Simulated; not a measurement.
# CH7BrOSi: the cost of one run

Program: an electronic-structure code. Level of theory: RKS PBE-D4/def2-SVP. These are calculated values, not measurements.

## (1) The structure to begin with

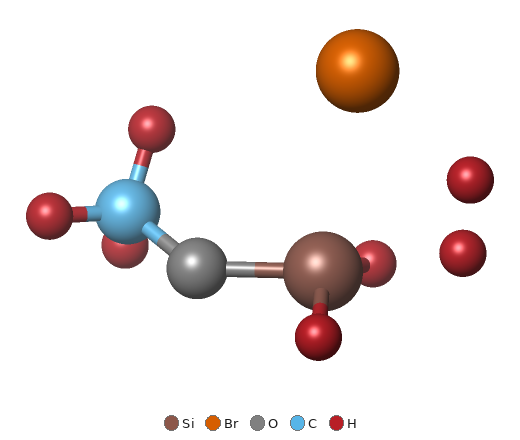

The starting structure, seen from a chosen angle (silicon brown, bromine orange, oxygen grey, carbon blue, hydrogen red).

Structure file:

```xyz
11

Si   -0.5880    0.7347   -0.2078
Br    1.8164    1.4540    0.7830
O    -0.2342   -0.7387   -0.7558
C     0.2326   -1.9283   -0.1805
H    -0.7400    1.3010   -1.5254
H    -1.2705    0.6120    1.0669
H     0.3006    2.7465    0.6369
H    -0.5899    2.5450    0.2966
H     1.0126   -1.7166    0.5552
H    -0.5864   -2.4618    0.3082
H     0.6467   -2.5478   -0.9773
```

## (2) Pulling towards end A

Springs on the bonds that form and break draw the guess towards this end; the thresholds are loose.

input.yaml reads:

```yaml
crystal:
  periodic: [false, false, false]
  atoms:
    - { symbol: Si, position_ang: [-0.588, 0.7347, -0.2078] }
    - { symbol: Br, position_ang: [1.8164, 1.454, 0.783] }
    - { symbol: O, position_ang: [-0.2342, -0.7387, -0.7558] }
    - { symbol: C, position_ang: [0.2326, -1.9283, -0.1805] }
    - { symbol: H, position_ang: [-0.74, 1.301, -1.5254] }
    - { symbol: H, position_ang: [-1.2705, 0.612, 1.0669] }
    - { symbol: H, position_ang: [0.3006, 2.7465, 0.6369] }
    - { symbol: H, position_ang: [-0.5899, 2.545, 0.2966] }
    - { symbol: H, position_ang: [1.0126, -1.7166, 0.5552] }
    - { symbol: H, position_ang: [-0.5864, -2.4618, 0.3082] }
    - { symbol: H, position_ang: [0.6467, -2.5478, -0.9773] }
basis:
  gaussian: { orbitals: def2-SVP }
hamiltonian:
  xc: pbe
  dispersion: d4
relax:
  f_tol: 0.15
  max_steps: 25
  restrain:
    - { distance: [0, 7], at: 2.72, k: 30.0 }
    - { distance: [6, 1], at: 2.81, k: 30.0 }
    - { distance: [0, 1], at: 2.31, k: 30.0 }
    - { distance: [6, 7], at: 0.62, k: 30.0 }
```

The run is started by

```bash
> dft run input.yaml --threads 2 --pin off --max-ram 3072MiB --backend cpu --events-out ev --progress --plain --runs-dir out
```

Q: Estimate wall time and peak memory on 2 threads of AMD EPYC 7R13 (Zen 3), shared host.

About 14 s, with a peak of 0.17 GiB.
